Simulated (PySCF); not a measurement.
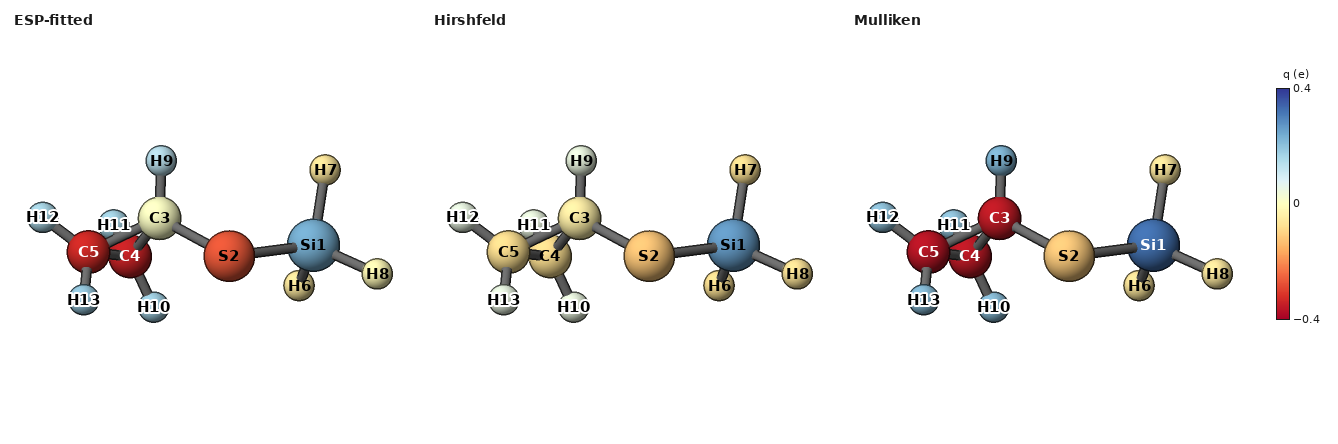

Atomic charges of one calculation by 3 schemes, on one colour scale. The geometry was computed by an optimisation with PBE0-D3(BJ)/def2-SVP. No frequency run is at hand to confirm it as a minimum. Method: PBE0/6-31G* (PySCF 2.14.0).

**Which scheme gives the most polar picture (largest mean size of the charges)?**

The Mulliken charges are the largest in size here, and the Hirshfeld charges the smallest.

**On which atom do the schemes disagree most?**

On C3 (from −0.35 to 0.01 e).

List the charges (e), one line for each set of equivalent atoms.

| atom | ESP-fitted | Hirshfeld | Mulliken |
| --- | --- | --- | --- |
| Si1 | 0.23 | 0.26 | 0.32 |
| S2 | −0.26 | −0.12 | −0.11 |
| C3 | 0.01 | −0.04 | −0.35 |
| C4 | −0.34 | −0.08 | −0.35 |
| C5 | −0.33 | −0.08 | −0.36 |
| H6 | −0.05 | −0.07 | −0.06 |
| H7 | −0.06 | −0.07 | −0.06 |
| H8 | −0.01 | −0.06 | −0.05 |
| H9 | 0.14 | 0.05 | 0.22 |
| H10 | 0.17 | 0.05 | 0.21 |
| H11 | 0.16 | 0.05 | 0.19 |
| H12 | 0.16 | 0.05 | 0.19 |
| H13 | 0.18 | 0.05 | 0.21 |

Timing: the PBE0/6-31G* NMR shielding run behind this (13 atoms in its input) needed 8.4 s of wall time on one thread of Arm Neoverse V1, with a peak memory of 0.54 GiB. The host was shared, so the time is rough.
